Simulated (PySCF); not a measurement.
## Run report: C₅H₅B, geometry relaxation

The run: geometry relaxation of C₅H₅B, SMILES BC#CC#CC. Method and program: PBE0-D3(BJ)/def2-SVP geometry optimisation, gas phase (PySCF 2.14.0).

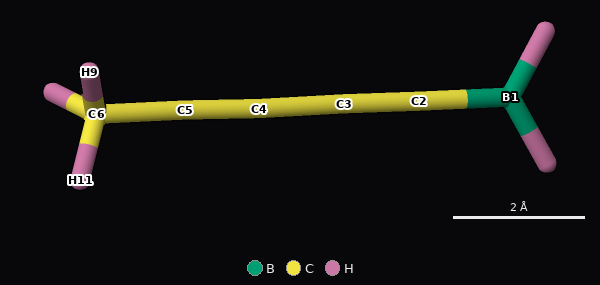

The starting structure (stick view, seen at a tilt; atoms are numbered from 1 in the order of the input).

Summary

- outcome: converged
- total energy: −217.828840 hartree
- dipole moment: 3.18 D
- point group: C1
- hardware: 1 CPU thread, shared host
- wall time: 25 s
- peak memory: 0.44 GiB

The input
```
{"job": {"xc": "PBE0", "basis": "def2-SVP", "d3": "d3bj", "grid": 1, "shake": 0.01, "kind": "geom"}, "charge": 0, "multiplicity": 1}
B     -2.750850     0.562360     2.488290
C     -1.659300     0.347370     1.532740
C     -0.750840     0.153890     0.752240
C      0.327360    -0.058690    -0.098150
C      1.209930    -0.263640    -0.867420
C      2.300990    -0.482800    -1.768700
H     -2.920880     1.654700     2.936780
H     -3.465480    -0.292190     2.769530
H      2.819920    -1.406470    -1.485710
H      1.922020    -0.577360    -2.774830
H      3.005230     0.337010    -1.715510
```

The first line tells a small driver script what to run in PySCF; the rest is the geometry in Å.

Launch command:
```bash
OMP_NUM_THREADS=1 python <driver script> task.json out
```

Log
```
step   0  E = -217.82187664  max force = 0.070350
step   1  E = -217.82760680  max force = 0.017894
step   2  E = -217.82841028  max force = 0.005615
step   3  E = -217.82877363  max force = 0.004197
step   4  E = -217.82881651  max force = 0.001462
step   5  E = -217.82883161  max force = 0.000694
step   6  E = -217.82883774  max force = 0.000563
step   7  E = -217.82883968  max force = 0.000173
optimisation converged
```

Trajectory as extended XYZ (Å, eV, eV/Å), 8 frames, from step=0 to step=7
```
11
Properties=species:S:1:pos:R:3:forces:R:3 step=0 energy=-5927.23517
B    -2.7508    0.5624    2.4883    0.1129   1.1151   0.0284
C    -1.6593    0.3474    1.5327   -0.5184   0.0332   0.4032
C    -0.7508    0.1539    0.7522    2.3630  -0.4118  -1.6466
C     0.3274   -0.0587   -0.0982   -3.6175   0.6812   2.7116
C     1.2099   -0.2636   -0.8674    2.1122  -0.3579  -1.6775
C     2.3010   -0.4828   -1.7687    0.0381  -0.4063   0.5212
H    -2.9209    1.6547    2.9368   -0.0561   0.3310   0.2290
H    -3.4655   -0.2922    2.7695   -0.9641  -1.2085   0.4516
H     2.8199   -1.4065   -1.4857    0.1524  -0.1581  -0.1361
H     1.9220   -0.5774   -2.7748   -0.0938  -0.1000  -0.7812
H     3.0052    0.3370   -1.7155    0.4713   0.4821  -0.1036
11
Properties=species:S:1:pos:R:3:forces:R:3 step=1 energy=-5927.39109
B    -2.6908    0.6822    2.5153   -0.1844  -0.1998   0.0243
C    -1.6191    0.4297    1.5024    0.2012   0.0396   0.0910
C    -0.7327    0.2303    0.6673   -0.8013  -0.0078   0.0453
C     0.1400   -0.0353   -0.3310    0.9201  -0.0234  -0.1830
C     1.0313   -0.2469   -1.1436   -0.4328   0.0008   0.0539
C     2.0594   -0.5005   -2.1244    0.1319   0.1002  -0.0755
H    -2.8272    1.7705    3.0151    0.0340   0.0612   0.0238
H    -3.4508   -0.2163    2.8239    0.1281   0.1283  -0.0343
H     2.5902   -1.4371   -1.8979    0.0345  -0.0476  -0.0080
H     1.6393   -0.5905   -3.1418   -0.0242   0.0183   0.1150
H     2.7966    0.3207   -2.1308   -0.0071  -0.0697  -0.0525
11
Properties=species:S:1:pos:R:3:forces:R:3 step=2 energy=-5927.41296
B    -2.7011    0.6773    2.5194   -0.0546  -0.0129   0.0048
C    -1.6383    0.4227    1.4966    0.1572   0.0013   0.0088
C    -0.7583    0.2240    0.6555   -0.2687  -0.0900  -0.2253
C     0.1552   -0.0317   -0.3241    0.2887   0.0801   0.2245
C     1.0428   -0.2421   -1.1376   -0.1807  -0.0081  -0.0324
C     2.0686   -0.4978   -2.1244    0.0583   0.0110   0.0114
H    -2.8120    1.7739    3.0133    0.0000   0.0001   0.0183
H    -3.4581   -0.2097    2.8426    0.0376   0.0308  -0.0041
H     2.5983   -1.4391   -1.9070   -0.0109   0.0000  -0.0047
H     1.6275   -0.5862   -3.1301   -0.0168  -0.0026   0.0045
H     2.8115    0.3156   -2.1496   -0.0102  -0.0098  -0.0058
11
Properties=species:S:1:pos:R:3:forces:R:3 step=3 energy=-5927.42285
B    -2.7044    0.6781    2.5170    0.0387   0.0401  -0.0136
C    -1.6521    0.4166    1.4830   -0.0158   0.0612   0.0496
C    -0.7806    0.2154    0.6358    0.0477  -0.0758  -0.1440
C     0.1746   -0.0256   -0.3083   -0.0580   0.0647   0.2158
C     1.0540   -0.2363   -1.1274    0.0427  -0.0267  -0.1293
C     2.0725   -0.4960   -2.1225   -0.0085  -0.0234   0.0435
H    -2.8049    1.7734    3.0191    0.0087  -0.0188  -0.0174
H    -3.4533   -0.2053    2.8513   -0.0438  -0.0455   0.0199
H     2.5987   -1.4411   -1.9120   -0.0147   0.0098  -0.0011
H     1.6124   -0.5840   -3.1189    0.0020  -0.0076  -0.0341
H     2.8192    0.3118   -2.1625    0.0010   0.0222   0.0105
11
Properties=species:S:1:pos:R:3:forces:R:3 step=4 energy=-5927.42401
B    -2.7052    0.6767    2.5160    0.0322   0.0220  -0.0134
C    -1.6538    0.4153    1.4814   -0.0204   0.0195   0.0121
C    -0.7835    0.2110    0.6333    0.0343  -0.0379  -0.0315
C     0.1804   -0.0255   -0.3006   -0.0172   0.0258   0.0752
C     1.0549   -0.2362   -1.1260   -0.0009  -0.0153  -0.0681
C     2.0713   -0.4951   -2.1228   -0.0056  -0.0044   0.0206
H    -2.7963    1.7745    3.0124   -0.0140  -0.0048   0.0067
H    -3.4573   -0.2043    2.8556   -0.0139  -0.0133   0.0039
H     2.5972   -1.4401   -1.9130   -0.0021   0.0016   0.0006
H     1.6113   -0.5832   -3.1199    0.0057  -0.0015  -0.0094
H     2.8170    0.3140   -2.1618    0.0019   0.0083   0.0032
11
Properties=species:S:1:pos:R:3:forces:R:3 step=5 energy=-5927.42442
B    -2.7040    0.6796    2.5155   -0.0045  -0.0179   0.0012
C    -1.6517    0.4170    1.4827    0.0041   0.0232  -0.0094
C    -0.7814    0.2083    0.6350   -0.0003  -0.0118   0.0274
C     0.1842   -0.0270   -0.2963    0.0226   0.0000  -0.0109
C     1.0536   -0.2381   -1.1277   -0.0357  -0.0046  -0.0103
C     2.0700   -0.4955   -2.1243    0.0039   0.0065   0.0028
H    -2.8023    1.7749    3.0156    0.0019   0.0033  -0.0033
H    -3.4560   -0.2042    2.8525    0.0012   0.0031  -0.0023
H     2.5965   -1.4400   -1.9144    0.0032  -0.0014   0.0015
H     1.6127   -0.5835   -3.1231    0.0033   0.0018   0.0040
H     2.8146    0.3153   -2.1608    0.0003  -0.0023  -0.0007
11
Properties=species:S:1:pos:R:3:forces:R:3 step=6 energy=-5927.42459
B    -2.7038    0.6803    2.5152   -0.0115  -0.0158   0.0068
C    -1.6489    0.4184    1.4851    0.0093   0.0072  -0.0106
C    -0.7782    0.2065    0.6387   -0.0156  -0.0006   0.0279
C     0.1855   -0.0292   -0.2940    0.0290  -0.0047  -0.0273
C     1.0509   -0.2404   -1.1297   -0.0280  -0.0016   0.0075
C     2.0687   -0.4954   -2.1253    0.0072   0.0060  -0.0039
H    -2.8036    1.7759    3.0142   -0.0002   0.0038  -0.0003
H    -3.4567   -0.2037    2.8506    0.0079   0.0090  -0.0051
H     2.5963   -1.4392   -1.9154    0.0024  -0.0009   0.0010
H     1.6140   -0.5830   -3.1253    0.0004   0.0016   0.0049
H     2.8121    0.3167   -2.1595   -0.0009  -0.0039  -0.0010
11
Properties=species:S:1:pos:R:3:forces:R:3 step=7 energy=-5927.42464
B    -2.7036    0.6810    2.5155   -0.0064  -0.0036   0.0035
C    -1.6468    0.4197    1.4871    0.0057   0.0007  -0.0021
C    -0.7759    0.2056    0.6416   -0.0071   0.0005   0.0056
C     0.1863   -0.0309   -0.2930    0.0076  -0.0003  -0.0089
C     1.0489   -0.2422   -1.1312   -0.0056  -0.0016   0.0057
C     2.0679   -0.4954   -2.1262    0.0028   0.0015  -0.0033
H    -2.8054    1.7767    3.0141    0.0006   0.0009  -0.0004
H    -3.4566   -0.2033    2.8488    0.0033   0.0026  -0.0018
H     2.5964   -1.4389   -1.9164    0.0003   0.0000   0.0002
H     1.6145   -0.5826   -3.1267   -0.0005   0.0003   0.0016
H     2.8105    0.3173   -2.1589   -0.0007  -0.0011  -0.0001
```

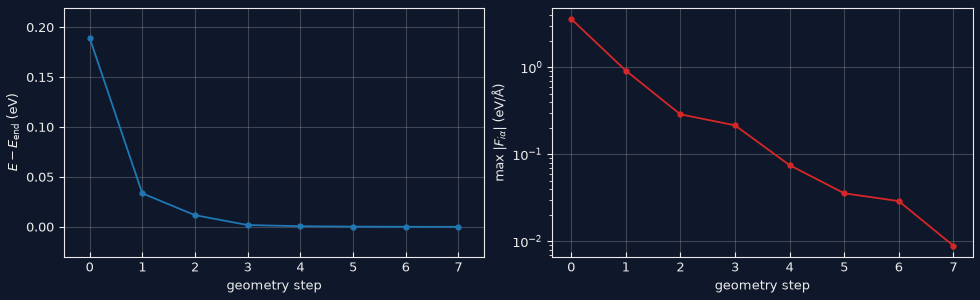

Progress of the relaxation, step by step (steps are counted from 0).

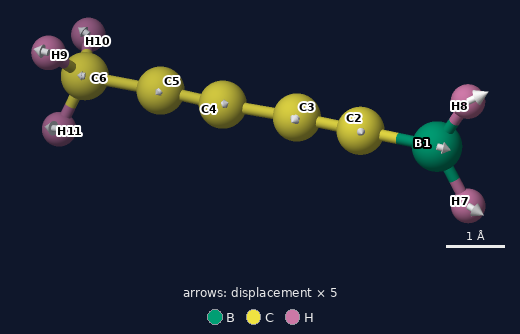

The starting structure with the displacements as white arrows, magnified 5 times (ball-and-stick view, seen at a tilt). The two geometries are laid on each other by the best rigid fit. H8 moves most after the best rigid fit: 0.083 Å. Largest moves by element: H 0.083 Å, B 0.051 Å, C 0.034 Å. Among the contacts that change: B1–H8 1.149 → 1.208 Å, C4–C5 1.189 → 1.221 Å, B1–C2 1.467 → 1.498 Å, C3–C4 1.390 → 1.362 Å. Among the angles that change: C3–C4–C5 177.0° → 180.0°, C2–C3–C4 177.6° → 180.0°. Over 7 geometry steps the energy falls by 0.189 eV. The largest force component goes from 3.6 to 0.0089 eV/Å. (Atoms are counted from 1 in the order of the input.)

Hardware: one thread of Intel Xeon Platinum 8488C. The machine was shared with other jobs.
